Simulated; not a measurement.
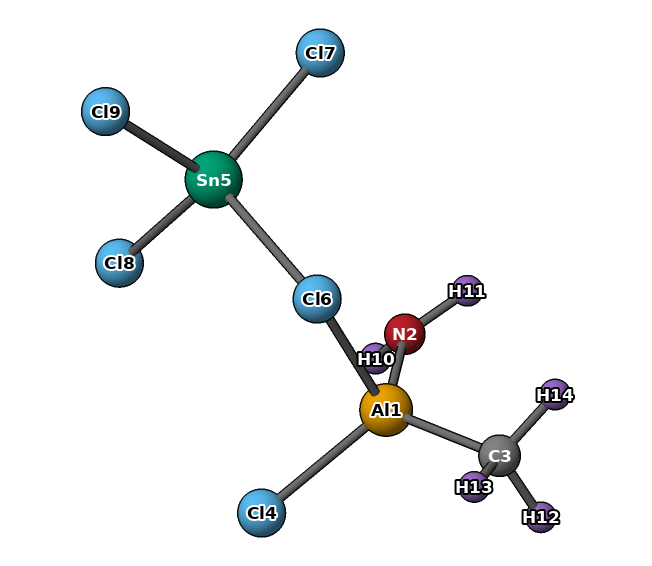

The questions are on Mulliken charges. Geometry: start. Method: RKS PBE0-D4/def2-SVP, core potentials on Sn.

List the Mulliken charges.

```json
{"atom": "Al1", "value (e)": "0.71"}
{"atom": "N2", "value (e)": "−0.50"}
{"atom": "C3", "value (e)": "−0.44"}
{"atom": "Cl4", "value (e)": "−0.37"}
{"atom": "Sn5", "value (e)": "0.90"}
{"atom": "Cl6", "value (e)": "−0.22"}
{"atom": "Cl7", "value (e)": "−0.19"}
{"atom": "Cl8", "value (e)": "−0.17"}
{"atom": "Cl9", "value (e)": "−0.20"}
{"atom": "H10", "value (e)": "0.14"}
{"atom": "H11", "value (e)": "0.13"}
{"atom": "H12", "value (e)": "0.07"}
{"atom": "H13", "value (e)": "0.07"}
{"atom": "H14", "value (e)": "0.06"}
```

Mulliken values depend strongly on the basis set and can even reverse the polarity of a bond.

Timing: the PBE0-D4/def2-SVP run behind this (14 atoms in its input) took 89 s of wall time on one NVIDIA H100 GPU, with 4 threads of AMD EPYC 7R13. The host and GPU were shared, so the time is rough. The program was a development build.
